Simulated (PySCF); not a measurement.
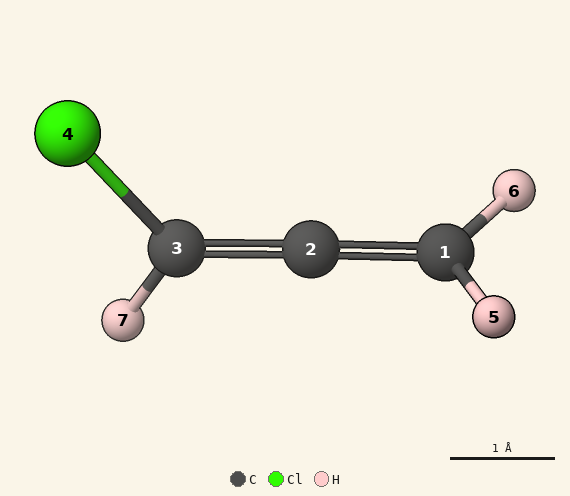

Atoms carry their numbers in the input. Computed geometry: PBE0-D3(BJ)/def2-SVP optimisation. No frequency run is at hand to confirm it as a minimum.

Which atoms are bonded, and how long are the bonds?

```csv
bond,length (Å),order
C1–C2,1.307,double
C1–H5,1.096,single
C1–H6,1.096,single
C2–C3,1.308,double
C3–Cl4,1.735,single
C3–H7,1.094,single
```

Time and hardware: the PBE0-D3(BJ)/def2-SVP geometry optimisation behind this took 9.9 s of wall time on one thread of Arm Neoverse V1. Shared host.
